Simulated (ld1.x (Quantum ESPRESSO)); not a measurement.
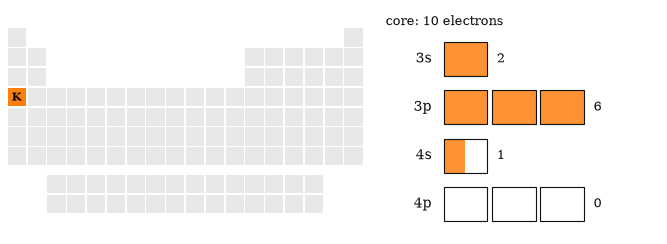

*Left, the place of potassium in the periodic table; right, the valence shells of the reference configuration: a box for each of the 2l + 1 orbitals, shaded by the share of the shell that is filled, with the electron count at the right.*

## K: pseudopotential generation

Potassium (K, Z = 19), core [Ne], reference valence 3s2 3p6 4s1 4p0, valence charge 9. Computed at this level: ultrasoft potential, LDA (PZ), scalar-relativistic, made with ld1.x (Quantum ESPRESSO) 7.5.

### Input file
```
 &input
   title='K', zed=19., rel=1, dft='PZ', iswitch=3,
   config='[Ar] 3d-2 4s1 4p0',
   nld=3, rlderiv=2.70, eminld=-5.0, emaxld=5.0, deld=0.02
 /
 &inputp
   pseudotype=3, tm=.true., lloc=-1, rcloc=2.25,
   nlcc=.false.,
   which_augfun='PSQ', rmatch_augfun_nc=.true.,
   file_pseudopw='K.UPF', file_wfcaegen='ae.wfc', file_wfcncgen='nc.wfc', file_beta='beta', file_chi='chi', file_wfcusgen='us.wfc'
 /
5
3S  1  0   2.00   0.00  1.70  2.34  0.0
4S  2  0   1.00   0.00  1.70  2.34  0.0
3P  2  1   6.00   0.00  2.20  2.50  0.0
4P  3  1   0.00   0.00  2.20  2.50  0.0
3D  3  2  -2.00   0.35  1.75  2.25  0.0
 &test
   configts(1)='3s2 3p6 4s1 4p0'
 /
```

### Input of the test run
```
 &input
   title='K', zed=19., rel=1, dft='PZ', iswitch=2,
   config='[Ar] 3d-2 4s1 4p0'
 /
 &test
   file_pseudo='K.UPF', nconf=8,
   configts(1)='3s2 3p6 4s1 4p0',
   configts(2)='3s2 3p6 4s0 4p0',
   configts(3)='3s2 3p6 4s0.5 4p0',
   configts(4)='3s2 3p6 4s0 4p1',
   configts(5)='3s2 3p5 4s1 4p0',
   configts(6)='3s1 3p6 4s1 4p0',
   configts(7)='3s2 3p6 4s1 4p0', lsdts(7)=1,
   configts(8)='3s2 3p6 4s0.5 4p0', lsdts(8)=1
 /
```

Run as:
```bash
ld1.x < K.in > K.out
```

### The program's output
```
     Program LD1 v.7.5

     !!!!!!!!!!!!!!!!!!! WARNING !!!!!!!!!!!!!!!!!!!!!!!
     Message from routine ld1_readin:
     US requires at least two energies per channel 3D
     !!!!!!!!!!!!!!!!!!!!!!!!!!!!!!!!!!!!!!!!!!!!!!!!!!!
     --------------------------- All-electron run ----------------------------

     K
     scalar relativistic calculation

     atomic number is 19.00
     dft =PZ   lsd =0 sic =0 latt =0  beta=0.20 tr2=1.0E-14
     Exchange-correlation= PZ
                           (   1   1   0   0   0   0   0)
     mesh =1165 r(mesh) = 100.03909 a.u. xmin = -7.00 dx = 0.01250
     1 Ry =  13.60569312 eV, c = 137.03599908

     n l     nl                  e(Ry)          e(Ha)          e(eV)
     1 0     1S 1( 2.00)      -258.0945      -129.0473     -3511.5550
     2 0     2S 1( 2.00)       -25.8907       -12.9453      -352.2609
     2 1     2P 1( 6.00)       -20.5819       -10.2910      -280.0314
     3 0     3S 1( 2.00)        -2.5854        -1.2927       -35.1757
     3 1     3P 1( 6.00)        -1.3843        -0.6922       -18.8346
     4 0     4S 1( 1.00)        -0.1786        -0.0893        -2.4303
     4 1     4P 1( 0.00)        -0.0616        -0.0308        -0.8384

     final scf error:  3.0E-15 reached in  26 iterations

     Etot =   -1201.112382 Ry,    -600.556191 Ha,  -16341.966482 eV

     Ekin =    1207.501732 Ry,     603.750866 Ha,   16428.898011 eV
     Encl =   -2861.553966 Ry,   -1430.776983 Ha,  -38933.425122 eV
     Eh   =     516.499504 Ry,     258.249752 Ha,    7027.333755 eV
     Exc  =     -63.559652 Ry,     -31.779826 Ha,    -864.773126 eV

     normalization and overlap integrals

     s(1S/1S) =  1.000000  <r> =   0.0812  <r2> =    0.0089  r(max) =   0.0533
     s(2S/2S) =  1.000000  <r> =   0.3890  <r2> =    0.1795  r(max) =   0.3184
     s(2P/2P) =  1.000000  <r> =   0.3512  <r2> =    0.1530  r(max) =   0.2640
     s(3S/3S) =  1.000000  <r> =   1.2706  <r2> =    1.8735  r(max) =   1.0704
     s(3P/3P) =  1.000000  <r> =   1.4380  <r2> =    2.4663  r(max) =   1.1538
     s(4S/4S) =  1.000000  <r> =   4.8989  <r2> =   27.7688  r(max) =   4.0272
     s(4P/4P) =  1.000000  <r> =   6.9411  <r2> =   56.0656  r(max) =   5.7148

     ------------------------ End of All-electron run ------------------------

     --------------------- Generating US pseudopotential ---------------------

      Generating local potential from pseudized AE potential:
      Matching radius rcloc =   2.2500

      Local pseudo, rcloc= 2.238 Estimated cut-off energy=     4.91 Ry
      Wfc-us  3S rcutus= 2.353  Estimated cut-off energy=     9.96 Ry
      Wfc-us  4S rcutus= 2.353  Estimated cut-off energy=    20.61 Ry
      Wfc-us  3P rcutus= 2.473  Estimated cut-off energy=    13.76 Ry
      Wfc-us  4P rcutus= 2.473  Estimated cut-off energy=    25.92 Ry
      Wfc-us  3D rcutus= 2.238  Estimated cut-off energy=    22.94 Ry

     Q pseudized with Bessel functions
     Expected ecutrho=     133.7490 due to l1=  2   l2=  2

     ------------------- End of pseudopotential generation -------------------

     --------------------------- All-electron run ----------------------------

     K
     scalar relativistic calculation

     atomic number is 19.00
     dft =PZ   lsd =0 sic =0 latt =0  beta=0.20 tr2=1.0E-14
     Exchange-correlation= PZ
                           (   1   1   0   0   0   0   0)
     mesh =1165 r(mesh) = 100.03909 a.u. xmin = -7.00 dx = 0.01250
     1 Ry =  13.60569312 eV, c = 137.03599908

     n l     nl                  e(Ry)          e(Ha)          e(eV)
     1 0     1S 1( 2.00)      -258.0945      -129.0473     -3511.5550
     2 0     2S 1( 2.00)       -25.8907       -12.9453      -352.2609
     2 1     2P 1( 6.00)       -20.5819       -10.2910      -280.0314
     3 0     3S 1( 2.00)        -2.5854        -1.2927       -35.1757
     3 1     3P 1( 6.00)        -1.3843        -0.6922       -18.8346
     4 0     4S 1( 1.00)        -0.1786        -0.0893        -2.4303
     4 1     4P 1( 0.00)        -0.0616        -0.0308        -0.8384

     final scf error:  3.0E-15 reached in  26 iterations

     Etot =   -1201.112382 Ry,    -600.556191 Ha,  -16341.966482 eV

     Ekin =    1207.501732 Ry,     603.750866 Ha,   16428.898011 eV
     Encl =   -2861.553966 Ry,   -1430.776983 Ha,  -38933.425122 eV
     Eh   =     516.499504 Ry,     258.249752 Ha,    7027.333755 eV
     Exc  =     -63.559652 Ry,     -31.779826 Ha,    -864.773126 eV

     normalization and overlap integrals

     s(1S/1S) =  1.000000  <r> =   0.0812  <r2> =    0.0089  r(max) =   0.0533
     s(2S/2S) =  1.000000  <r> =   0.3890  <r2> =    0.1795  r(max) =   0.3184
     s(2P/2P) =  1.000000  <r> =   0.3512  <r2> =    0.1530  r(max) =   0.2640
     s(3S/3S) =  1.000000  <r> =   1.2706  <r2> =    1.8735  r(max) =   1.0704
     s(3P/3P) =  1.000000  <r> =   1.4380  <r2> =    2.4663  r(max) =   1.1538
     s(4S/4S) =  1.000000  <r> =   4.8989  <r2> =   27.7688  r(max) =   4.0272
     s(4P/4P) =  1.000000  <r> =   6.9411  <r2> =   56.0656  r(max) =   5.7148

     ------------------------ End of All-electron run ------------------------

     Computing logarithmic derivative in   2.71646
     Computing logarithmic derivative in   2.71646
     Computing the partial wave expansion
     R is outside the sphere for l=    0 j= 0.00
     R is outside the sphere for l=    0 j= 0.00
     R is outside the sphere for l=    1 j= 0.00
     R is outside the sphere for l=    1 j= 0.00
     R is outside the sphere for l=    2 j= 0.00

     ---------------------- Testing the pseudopotential ----------------------

     K
     scalar relativistic calculation

     atomic number is 19.00   valence charge is  9.00
     dft =PZ   lsd =0 sic =0 latt =0  beta=0.20 tr2=1.0E-14
     mesh =1165 r(mesh) = 100.03909 xmin = -7.00 dx = 0.01250

     n l     nl             e AE (Ry)        e PS (Ry)    De AE-PS (Ry)
     1 0     3S   1( 2.00)       -2.58536       -2.58538        0.00001
     2 1     3P   1( 6.00)       -1.38432       -1.38433        0.00001
     2 0     4S   1( 1.00)       -0.17862       -0.17862       -0.00000
     3 1     4P   1( 0.00)       -0.06162       -0.06163        0.00000

     eps = 6.8E-16  iter =  6

     Etot =   -1201.112382 Ry,    -600.556191 Ha,  -16341.966482 eV
     Etotps =   -56.540792 Ry,     -28.270396 Ha,    -769.276661 eV

     Ekin =      11.483824 Ry,       5.741912 Ha,     156.245384 eV
     Encl =    -106.123363 Ry,     -53.061682 Ha,   -1443.881913 eV
     Ehrt =      45.436425 Ry,      22.718213 Ha,     618.194057 eV
     Ecxc =      -8.248583 Ry,      -4.124291 Ha,    -112.227688 eV
     Epseu=       0.910905 Ry,       0.455453 Ha,      12.393500 eV

     ---------------------- End of pseudopotential test ----------------------
```

### Output of the test run (extracts)
```
     ---------------------- Testing the pseudopotential ----------------------

     K
     scalar relativistic calculation

     atomic number is 19.00   valence charge is  9.00
     dft =PZ   lsd =0 sic =0 latt =0  beta=0.20 tr2=1.0E-14
     mesh =1165 r(mesh) = 100.03909 xmin = -7.00 dx = 0.01250

     n l     nl             e AE (Ry)        e PS (Ry)    De AE-PS (Ry)
     1 0     3S   1( 2.00)       -2.58536       -2.58538        0.00001
     2 1     3P   1( 6.00)       -1.38432       -1.38433        0.00001
     2 0     4S   1( 1.00)       -0.17862       -0.17862       -0.00000
     3 1     4P   1( 0.00)       -0.06162       -0.06163        0.00000

     eps = 7.0E-16  iter =  6

     Etot =   -1201.112382 Ry,    -600.556191 Ha,  -16341.966482 eV
     Etotps =   -56.540792 Ry,     -28.270396 Ha,    -769.276661 eV

     Ekin =      11.483824 Ry,       5.741912 Ha,     156.245384 eV
     Encl =    -106.123363 Ry,     -53.061682 Ha,   -1443.881913 eV
     Ehrt =      45.436425 Ry,      22.718213 Ha,     618.194057 eV
     Ecxc =      -8.248583 Ry,      -4.124291 Ha,    -112.227688 eV
     Epseu=       0.910905 Ry,       0.455453 Ha,      12.393500 eV

     ---------------------- End of pseudopotential test ----------------------

     ---------------------- Testing the pseudopotential ----------------------

     K
     scalar relativistic calculation

     atomic number is 19.00   valence charge is  9.00
     dft =PZ   lsd =0 sic =0 latt =0  beta=0.20 tr2=1.0E-14
     mesh =1165 r(mesh) = 100.03909 xmin = -7.00 dx = 0.01250

     n l     nl             e AE (Ry)        e PS (Ry)    De AE-PS (Ry)
     1 0     3S   1( 2.00)       -3.03963       -3.01741       -0.02222  !
     2 1     3P   1( 6.00)       -1.83531       -1.81900       -0.01630  !
     2 0     4S   1( 0.00)       -0.45027       -0.47824        0.02797  !
     3 1     4P   1( 0.00)       -0.26759       -0.27152        0.00393

     eps = 4.3E-15  iter =  7

     Etot =   -1200.788503 Ry,    -600.394251 Ha,  -16337.559875 eV
     Etotps =   -56.211902 Ry,     -28.105951 Ha,    -764.801887 eV
     dEtot_ae =       0.323880 Ry
     dEtot_ps =       0.328890 Ry,   Delta E=      -0.005010 Ry

     Ekin =      10.936503 Ry,       5.468252 Ha,     148.798709 eV
     Encl =    -102.308208 Ry,     -51.154104 Ha,   -1391.974079 eV
     Ehrt =      41.746112 Ry,      20.873056 Ha,     567.984788 eV
     Ecxc =      -8.022219 Ry,      -4.011109 Ha,    -109.147848 eV
     Epseu=       1.435909 Ry,       0.717955 Ha,      19.536542 eV

     ---------------------- End of pseudopotential test ----------------------

     ---------------------- Testing the pseudopotential ----------------------

     K
     scalar relativistic calculation

     atomic number is 19.00   valence charge is  9.00
     dft =PZ   lsd =0 sic =0 latt =0  beta=0.20 tr2=1.0E-14
     mesh =1165 r(mesh) = 100.03909 xmin = -7.00 dx = 0.01250

     n l     nl             e AE (Ry)        e PS (Ry)    De AE-PS (Ry)
     1 0     3S   1( 2.00)       -2.79702       -2.78842       -0.00859  !
     2 1     3P   1( 6.00)       -1.59482       -1.58797       -0.00685  !
     2 0     4S   1( 0.50)       -0.32557       -0.32811        0.00254
     3 1     4P   1( 0.00)       -0.18115       -0.18066       -0.00049

     eps = 3.6E-15  iter =  9

     Etot =   -1200.986717 Ry,    -600.493358 Ha,  -16340.256716 eV
     Etotps =   -56.414664 Ry,     -28.207332 Ha,    -767.560611 eV
     dEtot_ae =       0.125665 Ry
     dEtot_ps =       0.126127 Ry,   Delta E=      -0.000462 Ry

     Ekin =      11.461377 Ry,       5.730689 Ha,     155.939982 eV
     Encl =    -104.319427 Ry,     -52.159713 Ha,   -1419.338107 eV
     Ehrt =      43.663599 Ry,      21.831799 Ha,     594.073529 eV
     Ecxc =      -8.137429 Ry,      -4.068714 Ha,    -110.715359 eV
     Epseu=       0.917215 Ry,       0.458607 Ha,      12.479345 eV

     ---------------------- End of pseudopotential test ----------------------

     ---------------------- Testing the pseudopotential ----------------------

     K
     scalar relativistic calculation

     atomic number is 19.00   valence charge is  9.00
     dft =PZ   lsd =0 sic =0 latt =0  beta=0.20 tr2=1.0E-14
     mesh =1165 r(mesh) = 100.03909 xmin = -7.00 dx = 0.01250

     n l     nl             e AE (Ry)        e PS (Ry)    De AE-PS (Ry)
     1 0     3S   1( 2.00)       -2.69592       -2.67417       -0.02175  !
     2 1     3P   1( 6.00)       -1.49305       -1.47655       -0.01650  !
     2 0     4S   1( 0.00)       -0.22728       -0.24049        0.01322  !
     3 1     4P   1( 1.00)       -0.10366       -0.10385        0.00019

     eps = 2.9E-16  iter = 12

     Etot =   -1200.992548 Ry,    -600.496274 Ha,  -16340.336054 eV
     Etotps =   -56.417045 Ry,     -28.208522 Ha,    -767.592997 eV
     dEtot_ae =       0.119834 Ry
     dEtot_ps =       0.123747 Ry,   Delta E=      -0.003913 Ry

     Ekin =      11.478678 Ry,       5.739339 Ha,     156.175364 eV
     Encl =    -105.395504 Ry,     -52.697752 Ha,   -1433.978889 eV
     Ehrt =      44.634308 Ry,      22.317154 Ha,     607.280691 eV
     Ecxc =      -8.174634 Ry,      -4.087317 Ha,    -111.221559 eV
     Epseu=       1.040108 Ry,       0.520054 Ha,      14.151396 eV

     ---------------------- End of pseudopotential test ----------------------
```

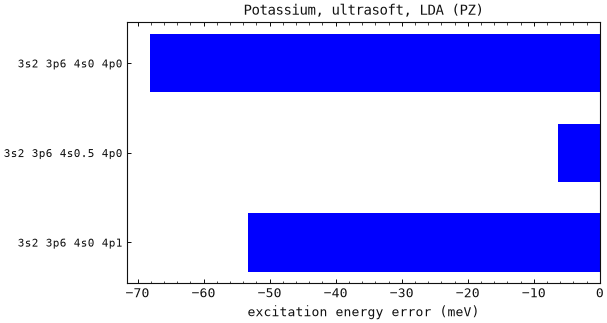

*Errors, all-electron minus pseudo, of the energies of valence configurations relative to the unpolarised reference 3s2 3p6 4s1 4p0. Not all tests gave a result: test run stopped at test 4 of 7 (negative rho).*

- Worst configuration: 3s2 3p6 4s0 4p0 (charge +1): the error is -68 meV on an all-electron energy of +4.41 eV relative to the reference, or 1.5 %.
- Errors in meV: 3s2 3p6 4s0 4p0: -68; 3s2 3p6 4s0.5 4p0: -6.3; 3s2 3p6 4s0 4p1: -53.
- Configurations within 10 meV and within 50 meV: 1 and 1 of 3. The potential isn't sound: its overlap operator has a negative eigenvalue, -0.36. The s channel couldn't be tested for ghost states or cutoffs, since the overlap operator isn't positive definite there.

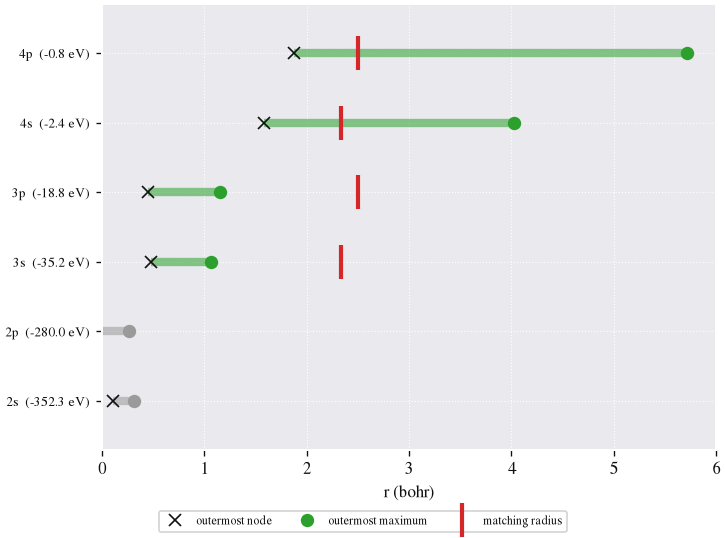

*Outer shells of the all-electron reference atom: each bar runs from the outermost node (or the nucleus) to the outermost maximum of u(r); the tick is the radius chosen for the pseudo-wave. Shells without a tick have no pseudo-wave of their own. Levels, nodes and maxima are from ld1.x, scalar-relativistic.*

- Radii against the shells: 3s: 2.34 bohr, outside the maximum; 3p: 2.50 bohr, outside the maximum; 4s: 2.34 bohr, between node and maximum; 4p: 2.50 bohr, between node and maximum.

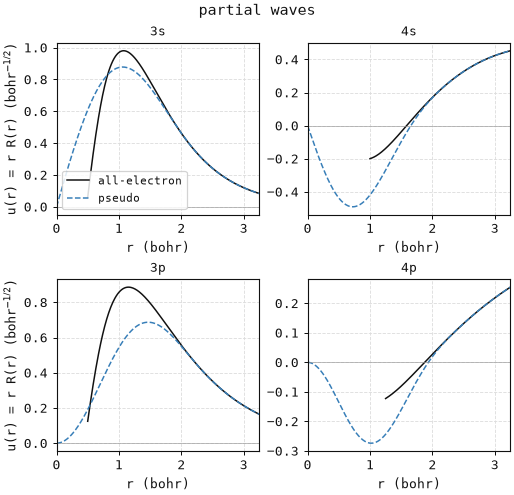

*Pseudo-waves (dashed) against the all-electron radial functions (solid). The innermost oscillations of some all-electron curves aren't drawn. Reference configuration 3s2 3p6 4s1 4p0.*

- Matching radii: 3s at 2.34 bohr; 4s at 2.34 bohr; 3p at 2.50 bohr; 4p at 2.50 bohr. The curves merge smoothly, so the plot gives these only roughly.
- Nodes of the pseudo-waves: 3s has no node; 4s has a node at about 1.7 bohr; 3p has no node; 4p has a node at about 1.9 bohr. A node in 4s and 4p is allowed, since a lower shell of the same l is also in the valence.

### Results in brief

- outcome: generated, but the overlap operator is not positive, so unusable
- configuration tests: test run stopped at test 4 of 7 (negative rho)
- lowest eigenvalue of the overlap operator S in a Bessel basis (separate test): -0.36 (s channel); it is negative, so in a basis up to 400 Ry S is not positive definite
- density cutoff estimated by the generator: 134 Ry
- largest excitation error among the tests solved: -68 meV (all-electron minus pseudo) for 3s2 3p6 4s0 4p0
- range over which the phases arctan(r u′/u) at the test radius agree within 0.05 rad (a looser test near the poles than one of phase shifts): s: from about -2.2 Ry upwards; p: up to about 1.0 Ry; d: up to about 1.4 Ry
- hardware: 1 CPU thread, shared host
- wall time: 1.1 s

### Notes

The s channel couldn't be tested for ghost states or cutoffs, since the overlap operator isn't positive definite there.
